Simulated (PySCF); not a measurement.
```yaml
atoms:
  - { symbol: Si, position_ang: [2.6587, -0.5479, -0.8166] }
  - { symbol: B, position_ang: [1.6174, -0.8255, 0.8166] }
  - { symbol: C, position_ang: [1.2877, 0.3206, 1.7954] }
  - { symbol: Si, position_ang: [-0.4613, 0.9736, 1.2886] }
  - { symbol: O, position_ang: [-0.3872, 1.4724, -0.2592] }
  - { symbol: Si, position_ang: [-0.3521, 2.2568, -1.6750] }
  - { symbol: Si, position_ang: [-2.0862, -0.6666, 1.2671] }
  - { symbol: Si, position_ang: [-2.1109, -1.9798, -0.6484] }
  - { symbol: H, position_ang: [3.2096, 0.8089, -0.9985] }
  - { symbol: H, position_ang: [3.8473, -1.4173, -0.9215] }
  - { symbol: H, position_ang: [1.8971, -0.8141, -2.0528] }
  - { symbol: H, position_ang: [1.1634, -1.8865, 1.0656] }
  - { symbol: H, position_ang: [1.9702, 1.1707, 1.7701] }
  - { symbol: H, position_ang: [1.1749, 0.0114, 2.8354] }
  - { symbol: H, position_ang: [-0.6470, 2.2066, 2.0768] }
  - { symbol: H, position_ang: [-1.3734, 1.6047, -2.4946] }
  - { symbol: H, position_ang: [0.9962, 2.1147, -2.2096] }
  - { symbol: H, position_ang: [-0.7023, 3.6520, -1.4062] }
  - { symbol: H, position_ang: [-3.4133, -0.0503, 1.4701] }
  - { symbol: H, position_ang: [-1.9467, -1.5063, 2.4733] }
  - { symbol: H, position_ang: [-3.2280, -2.9319, -0.7023] }
  - { symbol: H, position_ang: [-2.2262, -1.1574, -1.8579] }
  - { symbol: H, position_ang: [-0.8928, -2.7817, -0.8064] }
```

Geometry: GFN2-xTB.

Level of theory: PBE0/pcSseg-1, SCF density, gas phase, non-relativistic in PySCF.

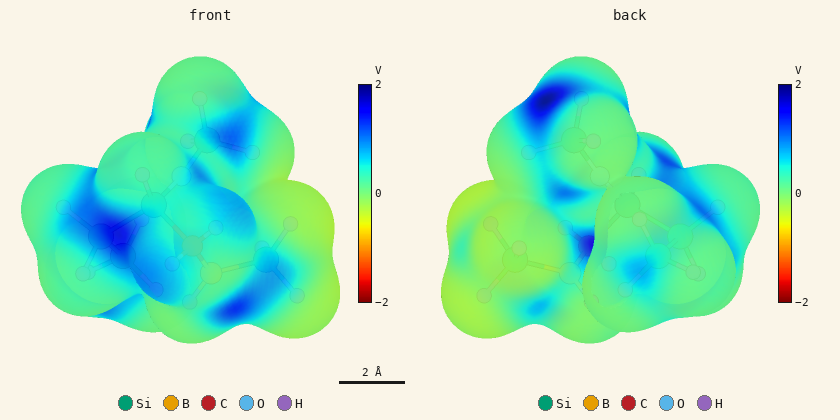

CH15BOSi5. The molecular electrostatic potential painted on the density surface at 0.002 e/bohr³, seen from the front and from behind; red is negative and blue positive.

Question: Where is the surface potential most negative and most positive?

Answer: The most negative region (about −0.3 V) lies over H9 and H10, the most positive (about +1.6 V) over Si4 and Si6.

Cost: the PBE0/pcSseg-1 NMR shielding run behind this (23 atoms in its input) took 91 s of wall time on one thread of Arm Neoverse V1, with a peak memory of 1.2 GiB. The host was shared with other jobs, which can slow a run.
